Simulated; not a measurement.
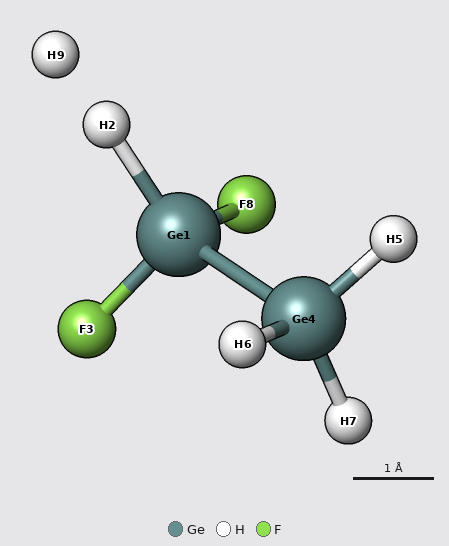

Fig. 1: The structure as given in the input (ball-and-stick view, seen at a tilt; atoms are numbered from 1 in the order of the input). Sticks mark near contacts.

**Run report: Ge$_{2}$H$_{5}$F$_{2}$, molecular dynamics (part 1 of 3)**

- system: Ge$_{2}$H$_{5}$F$_{2}$, multiplicity 2
- method: UHF/def2-SVP

It belongs to a series of runs on one base structure; here: dynamics from the highest image of the converged band. Figures and captions count atoms from 1; the log counts them from 0 in places.

### The input
```yaml
crystal:
  periodic: [false, false, false]
  atoms:
    - { symbol: Ge, position_ang: [-0.007683, 0.152241, 0.14104] }
    - { symbol: H, position_ang: [-0.107903, -0.202987, 1.788522] }
    - { symbol: F, position_ang: [1.676107, 0.296575, -0.201956] }
    - { symbol: Ge, position_ang: [-1.195317, 2.048486, -0.890699] }
    - { symbol: H, position_ang: [-2.699076, 1.803853, -0.749187] }
    - { symbol: H, position_ang: [-0.797045, 3.324085, -0.14485] }
    - { symbol: H, position_ang: [-0.794626, 2.134328, -2.363286] }
    - { symbol: F, position_ang: [-0.449097, -1.297287, -0.682025] }
    - { symbol: H, position_ang: [-0.085659, -0.529095, 2.829542] }
magnetization:
  spin_polarized: true
  initial_magnetization: 1
basis:
  gaussian: { orbitals: def2-SVP }
hamiltonian:
  xc: hf
md:
  timestep: 0.5
  n_steps: 135
  ensemble: nve
  temperature: 100.0
  initial_velocities: maxwell_boltzmann
  seed: 4148
```

Hardware: 4 threads of Intel Xeon @ 2.50GHz (Skylake/Cascade Lake), 12 GiB of memory available, shared host.

Launched with:
```bash
dft run input.yaml --threads 4 --pin off --max-ram 5120MiB --backend cpu --events-out ev --progress --plain --runs-dir out
```

### Log
```
Engine: dft, x86_64-unknown-linux-gnu
Functional definition: HF
  exchange = exact_x
  correlation = 0
1229 factors; integrals over basis functions are off by at most 3.5e-4 eV
mean field evaluation 1: about -118414.8515 eV, gradient 2.7e1 eV
mean field evaluation 2: about -118414.8876 eV, gradient 2.7e1 eV
mean field evaluation 4: about -118418.3918 eV, gradient 2.9e0 eV
mean field evaluation 8: about -118418.5960 eV, gradient 3.4e-1 eV
mean field -118418.59898308 eV, -4351.8032456187 hartree, gradient 4.2e-5 eV, S^2 0.785866; 0 other end points of the search recorded, 0 dependent functions left out
the calculation of the forces begins
reference -118418.59898308 eV, -4351.8032456187 hartree; 44, 43 occupied and 73, 74 virtual orbitals, 1229 factors
md step     0: t =     0.00 fs  T =   100.0 K  F+E_penalty+E_count = -118418.59898308 eV  E_kin = 0.090482 eV  conserved = -118418.50850108 eV  (45 SCF iters)
these checks for a lower state are left out or cut short: starts, cluster_reference, orbital_swaps, neighbouring_geometries, increment
1229 factors; integrals over basis functions are off by at most 3.6e-4 eV
mean field evaluation 16: about -118418.5969 eV, gradient 3.9e-1 eV
mean field -118418.59742381 eV, -4351.8031883169 hartree, gradient 3.5e-5 eV, S^2 0.786386; 0 other end points of the search recorded, 0 dependent functions left out
the calculation of the forces begins
reference -118418.59742381 eV, -4351.8031883169 hartree; 44, 43 occupied and 73, 74 virtual orbitals, 1229 factors
md step     1: t =     0.50 fs  T =    98.3 K  F+E_penalty+E_count = -118418.59742381 eV  E_kin = 0.088939 eV  conserved = -118418.50848477 eV  (41 SCF iters)
[... from here on the SCF iterations and repeated set-up lines of each step are left out, up to the last step ...]
md step     2: t =     1.00 fs  T =    93.5 K  F+E_penalty+E_count = -118418.59300211 eV  E_kin = 0.084559 eV  conserved = -118418.50844329 eV  (41 SCF iters)
md step     3: t =     1.50 fs  T =    86.2 K  F+E_penalty+E_count = -118418.58636679 eV  E_kin = 0.077983 eV  conserved = -118418.50838426 eV  (43 SCF iters)
md step     4: t =     2.00 fs  T =    77.5 K  F+E_penalty+E_count = -118418.57844797 eV  E_kin = 0.070130 eV  conserved = -118418.50831762 eV  (33 SCF iters)
md step     5: t =     2.50 fs  T =    68.6 K  F+E_penalty+E_count = -118418.57030073 eV  E_kin = 0.062047 eV  conserved = -118418.50825384 eV  (33 SCF iters)
md step     6: t =     3.00 fs  T =    60.5 K  F+E_penalty+E_count = -118418.56293482 eV  E_kin = 0.054732 eV  conserved = -118418.50820302 eV  (32 SCF iters)
md step     7: t =     3.50 fs  T =    54.1 K  F+E_penalty+E_count = -118418.55715564 eV  E_kin = 0.048983 eV  conserved = -118418.50817270 eV  (32 SCF iters)
md step     8: t =     4.00 fs  T =    50.0 K  F+E_penalty+E_count = -118418.55344500 eV  E_kin = 0.045278 eV  conserved = -118418.50816664 eV  (34 SCF iters)
md step     9: t =     4.50 fs  T =    48.3 K  F+E_penalty+E_count = -118418.55190107 eV  E_kin = 0.043717 eV  conserved = -118418.50818443 eV  (34 SCF iters)
md step    10: t =     5.00 fs  T =    48.7 K  F+E_penalty+E_count = -118418.55224571 eV  E_kin = 0.044024 eV  conserved = -118418.50822127 eV  (33 SCF iters)
md step    11: t =     5.50 fs  T =    50.4 K  F+E_penalty+E_count = -118418.55389674 eV  E_kin = 0.045627 eV  conserved = -118418.50826980 eV  (34 SCF iters)
md step    12: t =     6.00 fs  T =    52.8 K  F+E_penalty+E_count = -118418.55608622 eV  E_kin = 0.047765 eV  conserved = -118418.50832073 eV  (32 SCF iters)
md step    13: t =     6.50 fs  T =    54.9 K  F+E_penalty+E_count = -118418.55800585 eV  E_kin = 0.049640 eV  conserved = -118418.50836540 eV  (34 SCF iters)
md step    14: t =     7.00 fs  T =    55.9 K  F+E_penalty+E_count = -118418.55895171 eV  E_kin = 0.050556 eV  conserved = -118418.50839553 eV  (33 SCF iters)
md step    15: t =     7.50 fs  T =    55.3 K  F+E_penalty+E_count = -118418.55845321 eV  E_kin = 0.050048 eV  conserved = -118418.50840530 eV  (33 SCF iters)
md step    16: t =     8.00 fs  T =    53.0 K  F+E_penalty+E_count = -118418.55636582 eV  E_kin = 0.047974 eV  conserved = -118418.50839179 eV  (33 SCF iters)
md step    17: t =     8.50 fs  T =    49.2 K  F+E_penalty+E_count = -118418.55291663 eV  E_kin = 0.044561 eV  conserved = -118418.50835564 eV  (35 SCF iters)
md step    18: t =     9.00 fs  T =    44.6 K  F+E_penalty+E_count = -118418.54869209 eV  E_kin = 0.040391 eV  conserved = -118418.50830145 eV  (32 SCF iters)
md step    19: t =     9.50 fs  T =    40.1 K  F+E_penalty+E_count = -118418.54456239 eV  E_kin = 0.036325 eV  conserved = -118418.50823744 eV  (35 SCF iters)
md step    20: t =    10.00 fs  T =    36.9 K  F+E_penalty+E_count = -118418.54154762 eV  E_kin = 0.033372 eV  conserved = -118418.50817520 eV  (36 SCF iters)
md step    21: t =    10.50 fs  T =    35.9 K  F+E_penalty+E_count = -118418.54064012 eV  E_kin = 0.032514 eV  conserved = -118418.50812609 eV  (36 SCF iters)
md step    22: t =    11.00 fs  T =    38.2 K  F+E_penalty+E_count = -118418.54262158 eV  E_kin = 0.034522 eV  conserved = -118418.50809995 eV  (35 SCF iters)
md step    23: t =    11.50 fs  T =    44.0 K  F+E_penalty+E_count = -118418.54791248 eV  E_kin = 0.039811 eV  conserved = -118418.50810191 eV  (34 SCF iters)
md step    24: t =    12.00 fs  T =    53.5 K  F+E_penalty+E_count = -118418.55649614 eV  E_kin = 0.048365 eV  conserved = -118418.50813067 eV  (34 SCF iters)
md step    25: t =    12.50 fs  T =    66.0 K  F+E_penalty+E_count = -118418.56793911 eV  E_kin = 0.059760 eV  conserved = -118418.50817954 eV  (48 SCF iters)
md step    26: t =    13.00 fs  T =    81.0 K  F+E_penalty+E_count = -118418.58149942 eV  E_kin = 0.073260 eV  conserved = -118418.50823896 eV  (42 SCF iters)
md step    27: t =    13.50 fs  T =    97.2 K  F+E_penalty+E_count = -118418.59628547 eV  E_kin = 0.087987 eV  conserved = -118418.50829889 eV  (41 SCF iters)
md step    28: t =    14.00 fs  T =   113.9 K  F+E_penalty+E_count = -118418.61141618 eV  E_kin = 0.103062 eV  conserved = -118418.50835433 eV  (41 SCF iters)
md step    29: t =    14.50 fs  T =   130.1 K  F+E_penalty+E_count = -118418.62612153 eV  E_kin = 0.117717 eV  conserved = -118418.50840495 eV  (41 SCF iters)
md step    30: t =    15.00 fs  T =   145.1 K  F+E_penalty+E_count = -118418.63975811 eV  E_kin = 0.131302 eV  conserved = -118418.50845632 eV  (40 SCF iters)
md step    31: t =    15.50 fs  T =   158.3 K  F+E_penalty+E_count = -118418.65173981 eV  E_kin = 0.143222 eV  conserved = -118418.50851795 eV  (40 SCF iters)
md step    32: t =    16.00 fs  T =   168.9 K  F+E_penalty+E_count = -118418.66142617 eV  E_kin = 0.152833 eV  conserved = -118418.50859302 eV  (41 SCF iters)
md step    33: t =    16.50 fs  T =   176.2 K  F+E_penalty+E_count = -118418.66807182 eV  E_kin = 0.159398 eV  conserved = -118418.50867417 eV  (40 SCF iters)
md step    34: t =    17.00 fs  T =   179.3 K  F+E_penalty+E_count = -118418.67093128 eV  E_kin = 0.162193 eV  conserved = -118418.50873819 eV  (40 SCF iters)
md step    35: t =    17.50 fs  T =   177.8 K  F+E_penalty+E_count = -118418.66958665 eV  E_kin = 0.160837 eV  conserved = -118418.50874954 eV  (39 SCF iters)
md step    36: t =    18.00 fs  T =   172.2 K  F+E_penalty+E_count = -118418.66444938 eV  E_kin = 0.155777 eV  conserved = -118418.50867272 eV  (41 SCF iters)
md step    37: t =    18.50 fs  T =   164.4 K  F+E_penalty+E_count = -118418.65724404 eV  E_kin = 0.148750 eV  conserved = -118418.50849419 eV  (40 SCF iters)
md step    38: t =    19.00 fs  T =   158.0 K  F+E_penalty+E_count = -118418.65115823 eV  E_kin = 0.142917 eV  conserved = -118418.50824135 eV  (41 SCF iters)
md step    39: t =    19.50 fs  T =   157.4 K  F+E_penalty+E_count = -118418.65037414 eV  E_kin = 0.142386 eV  conserved = -118418.50798810 eV  (40 SCF iters)
md step    40: t =    20.00 fs  T =   167.0 K  F+E_penalty+E_count = -118418.65892758 eV  E_kin = 0.151095 eV  conserved = -118418.50783278 eV  (42 SCF iters)
md step    41: t =    20.50 fs  T =   189.4 K  F+E_penalty+E_count = -118418.67923551 eV  E_kin = 0.171383 eV  conserved = -118418.50785290 eV  (40 SCF iters)
md step    42: t =    21.00 fs  T =   224.2 K  F+E_penalty+E_count = -118418.71095071 eV  E_kin = 0.202888 eV  conserved = -118418.50806305 eV  (42 SCF iters)
md step    43: t =    21.50 fs  T =   267.8 K  F+E_penalty+E_count = -118418.75075793 eV  E_kin = 0.242353 eV  conserved = -118418.50840448 eV  (42 SCF iters)
md step    44: t =    22.00 fs  T =   314.4 K  F+E_penalty+E_count = -118418.79327097 eV  E_kin = 0.284500 eV  conserved = -118418.50877135 eV  (41 SCF iters)
md step    45: t =    22.50 fs  T =   357.6 K  F+E_penalty+E_count = -118418.83263155 eV  E_kin = 0.323571 eV  conserved = -118418.50906090 eV  (41 SCF iters)
md step    46: t =    23.00 fs  T =   392.2 K  F+E_penalty+E_count = -118418.86410181 eV  E_kin = 0.354894 eV  conserved = -118418.50920778 eV  (41 SCF iters)
md step    47: t =    23.50 fs  T =   415.4 K  F+E_penalty+E_count = -118418.88509516 eV  E_kin = 0.375896 eV  conserved = -118418.50919948 eV  (41 SCF iters)
md step    48: t =    24.00 fs  T =   427.0 K  F+E_penalty+E_count = -118418.89543305 eV  E_kin = 0.386371 eV  conserved = -118418.50906245 eV  (41 SCF iters)
md step    49: t =    24.50 fs  T =   429.0 K  F+E_penalty+E_count = -118418.89697567 eV  E_kin = 0.388130 eV  conserved = -118418.50884604 eV  (44 SCF iters)
md step    50: t =    25.00 fs  T =   424.7 K  F+E_penalty+E_count = -118418.89289471 eV  E_kin = 0.384293 eV  conserved = -118418.50860160 eV  (40 SCF iters)
md step    51: t =    25.50 fs  T =   418.3 K  F+E_penalty+E_count = -118418.88686970 eV  E_kin = 0.378495 eV  conserved = -118418.50837425 eV  (43 SCF iters)
md step    52: t =    26.00 fs  T =   413.5 K  F+E_penalty+E_count = -118418.88237728 eV  E_kin = 0.374181 eV  conserved = -118418.50819580 eV  (41 SCF iters)
md step    53: t =    26.50 fs  T =   413.4 K  F+E_penalty+E_count = -118418.88217421 eV  E_kin = 0.374089 eV  conserved = -118418.50808566 eV  (43 SCF iters)
md step    54: t =    27.00 fs  T =   419.9 K  F+E_penalty+E_count = -118418.88798890 eV  E_kin = 0.379943 eV  conserved = -118418.50804627 eV  (37 SCF iters)
md step    55: t =    27.50 fs  T =   433.6 K  F+E_penalty+E_count = -118418.90042761 eV  E_kin = 0.392353 eV  conserved = -118418.50807421 eV  (35 SCF iters)
md step    56: t =    28.00 fs  T =   454.1 K  F+E_penalty+E_count = -118418.91902824 eV  E_kin = 0.410869 eV  conserved = -118418.50815893 eV  (35 SCF iters)
md step    57: t =    28.50 fs  T =   479.8 K  F+E_penalty+E_count = -118418.94242781 eV  E_kin = 0.434142 eV  conserved = -118418.50828582 eV  (44 SCF iters)
md step    58: t =    29.00 fs  T =   508.6 K  F+E_penalty+E_count = -118418.96858827 eV  E_kin = 0.460150 eV  conserved = -118418.50843877 eV  (43 SCF iters)
md step    59: t =    29.50 fs  T =   537.6 K  F+E_penalty+E_count = -118418.99504748 eV  E_kin = 0.486443 eV  conserved = -118418.50860455 eV  (43 SCF iters)
md step    60: t =    30.00 fs  T =   564.1 K  F+E_penalty+E_count = -118419.01916769 eV  E_kin = 0.510401 eV  conserved = -118418.50876641 eV  (42 SCF iters)
md step    61: t =    30.50 fs  T =   585.2 K  F+E_penalty+E_count = -118419.03840795 eV  E_kin = 0.529502 eV  conserved = -118418.50890599 eV  (41 SCF iters)
md step    62: t =    31.00 fs  T =   598.6 K  F+E_penalty+E_count = -118419.05062887 eV  E_kin = 0.541628 eV  conserved = -118418.50900112 eV  (41 SCF iters)
md step    63: t =    31.50 fs  T =   602.8 K  F+E_penalty+E_count = -118419.05445093 eV  E_kin = 0.545424 eV  conserved = -118418.50902706 eV  (40 SCF iters)
md step    64: t =    32.00 fs  T =   597.6 K  F+E_penalty+E_count = -118419.04964375 eV  E_kin = 0.540684 eV  conserved = -118418.50896011 eV  (40 SCF iters)
md step    65: t =    32.50 fs  T =   584.3 K  F+E_penalty+E_count = -118419.03746612 eV  E_kin = 0.528677 eV  conserved = -118418.50878926 eV  (40 SCF iters)
md step    66: t =    33.00 fs  T =   566.1 K  F+E_penalty+E_count = -118419.02079352 eV  E_kin = 0.512264 eV  conserved = -118418.50852995 eV  (42 SCF iters)
md step    67: t =    33.50 fs  T =   547.7 K  F+E_penalty+E_count = -118419.00383724 eV  E_kin = 0.495606 eV  conserved = -118418.50823149 eV  (39 SCF iters)
md step    68: t =    34.00 fs  T =   534.2 K  F+E_penalty+E_count = -118418.99134150 eV  E_kin = 0.483368 eV  conserved = -118418.50797324 eV  (33 SCF iters)
md step    69: t =    34.50 fs  T =   530.0 K  F+E_penalty+E_count = -118418.98735248 eV  E_kin = 0.479514 eV  conserved = -118418.50783897 eV  (32 SCF iters)
md step    70: t =    35.00 fs  T =   537.2 K  F+E_penalty+E_count = -118418.99394390 eV  E_kin = 0.486063 eV  conserved = -118418.50788119 eV  (32 SCF iters)
md step    71: t =    35.50 fs  T =   555.2 K  F+E_penalty+E_count = -118419.01043439 eV  E_kin = 0.502341 eV  conserved = -118418.50809302 eV  (31 SCF iters)
md step    72: t =    36.00 fs  T =   580.3 K  F+E_penalty+E_count = -118419.03349567 eV  E_kin = 0.525087 eV  conserved = -118418.50840879 eV  (50 SCF iters)
md step    73: t =    36.50 fs  T =   607.2 K  F+E_penalty+E_count = -118419.05814388 eV  E_kin = 0.549410 eV  conserved = -118418.50873397 eV  (40 SCF iters)
md step    74: t =    37.00 fs  T =   630.2 K  F+E_penalty+E_count = -118419.07919038 eV  E_kin = 0.570210 eV  conserved = -118418.50898084 eV  (39 SCF iters)
md step    75: t =    37.50 fs  T =   644.9 K  F+E_penalty+E_count = -118419.09259044 eV  E_kin = 0.583492 eV  conserved = -118418.50909880 eV  (40 SCF iters)
md step    76: t =    38.00 fs  T =   649.0 K  F+E_penalty+E_count = -118419.09626309 eV  E_kin = 0.587184 eV  conserved = -118418.50907887 eV  (39 SCF iters)
md step    77: t =    38.50 fs  T =   642.5 K  F+E_penalty+E_count = -118419.09027370 eV  E_kin = 0.581328 eV  conserved = -118418.50894566 eV  (40 SCF iters)
md step    78: t =    39.00 fs  T =   627.5 K  F+E_penalty+E_count = -118419.07649809 eV  E_kin = 0.567758 eV  conserved = -118418.50874051 eV  (42 SCF iters)
md step    79: t =    39.50 fs  T =   607.3 K  F+E_penalty+E_count = -118419.05799891 eV  E_kin = 0.549491 eV  conserved = -118418.50850816 eV  (40 SCF iters)
md step    80: t =    40.00 fs  T =   585.8 K  F+E_penalty+E_count = -118419.03832228 eV  E_kin = 0.530033 eV  conserved = -118418.50828923 eV  (32 SCF iters)
md step    81: t =    40.50 fs  T =   566.7 K  F+E_penalty+E_count = -118419.02086648 eV  E_kin = 0.512742 eV  conserved = -118418.50812450 eV  (32 SCF iters)
md step    82: t =    41.00 fs  T =   553.0 K  F+E_penalty+E_count = -118419.00834705 eV  E_kin = 0.500335 eV  conserved = -118418.50801226 eV  (31 SCF iters)
md step    83: t =    41.50 fs  T =   546.6 K  F+E_penalty+E_count = -118419.00254523 eV  E_kin = 0.494575 eV  conserved = -118418.50796984 eV  (32 SCF iters)
md step    84: t =    42.00 fs  T =   548.3 K  F+E_penalty+E_count = -118419.00413779 eV  E_kin = 0.496143 eV  conserved = -118418.50799438 eV  (32 SCF iters)
```

The run behind this (9 atoms in its input) took 6.3 min of wall time on 4 threads of Intel Xeon Platinum 8259CL (Skylake/Cascade Lake). The machine was shared with other jobs. The program was a development build.
